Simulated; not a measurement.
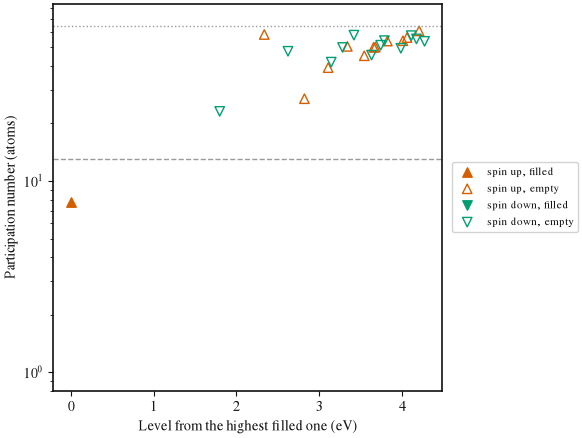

Levels near the gap of a 65-atom cell against the number of atoms over which each spreads (dotted: all atoms; dashed: a fifth of them). Host LiF with interstitial Li. System: F32Li33 (defect cell), 65 atoms in the cell. Computed with an electronic-structure code: DFT, r2SCAN, PAW, plane waves, one k point, (0.25, 0.25, 0.25), 500 eV cutoff, Fermi-Dirac smearing of 0.01 eV.

1 of the 24 levels shown spreads over less than a fifth of the cell: 0.00 eV (spin up, filled, over about 8 atoms, mostly Li). The lowest empty level lies 1.80 eV above the highest filled one. The cell's moment is 1.0 μB.

One k point in a finite cell, so levels carry errors of tenths of an eV.

A run of the r2SCAN single point behind this (65 atoms in its input) took 19 s on 8 threads of Intel Xeon 6975P-C. The host was shared with other jobs. The program was a development build.
